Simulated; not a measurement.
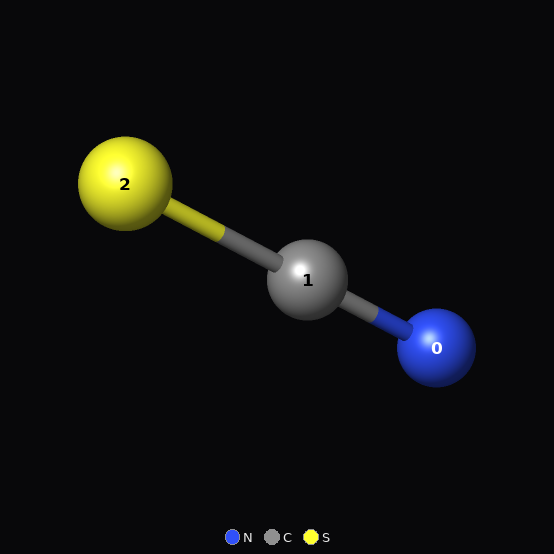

Starting geometry of the run. Atoms are numbered from 0, in the order of the input.

The calculation was set up as follows.

```yaml
crystal:
  periodic: [false, false, false]
  atoms:
    - {symbol: N, position_ang: [-1.027345, -0.576028, -0.621441]}
    - {symbol: C, position_ang: [-0.124112, -0.069589, -0.075077]}
    - {symbol: S, position_ang: [1.151457, 0.645628, 0.696517]}
basis:
  gaussian: {orbitals: "6-31G*"}
total_charge: -1
hamiltonian: {xc: {name: revPBE}}
md: {timestep: 0.5 fs, n_steps: 30, ensemble: nve, temperature: 500, initial_velocities: maxwell_boltzmann, seed: 187}
```

Command:

```sh
dft run in.yaml --threads 2 --pin off --events-out ev --progress --plain --max-ram 32768MiB --backend cpu
```

Result (its end):

```
mean field -13360.49277214 eV, -490.9890533089 hartree, gradient 1.1e-5 eV, S^2 0.000000; 1 other end points of the search recorded, 0 dependent functions left out
the calculation of the forces begins
reference -13360.49279808 eV, -490.9890542620 hartree; 15, 15 occupied and 34, 34 virtual orbitals, 545 factors
md step    30: t =    15.00 fs  T =   527.5 K  F+E_penalty+E_count = -13360.49277214 eV  E_kin = 0.068189 eV  conserved = -13360.42458283 eV  (26 SCF iters)
Total energy: -13360.49279808 eV, -490.9890542620 hartree
Atom 0 at    -1.033640    -0.578923    -0.650292 Å, force    -2.103120    -1.182263    -1.152522 eV/Å
Atom 1 at    -0.157567    -0.089661    -0.043514 Å, force     2.325461     1.312302     1.075711 eV/Å
Atom 2 at     1.166741     0.654413     0.697297 Å, force    -0.222342    -0.130038     0.076811 eV/Å
Dipole moment:     0.179962     0.100479     0.125623 e Å
```

Self-consistency was reached.

Run time: the calculation behind this (3 atoms in its input) took 10 s (wall time) on 2 threads of AMD EPYC 7R13. The host was shared with other jobs. The program was a development build.
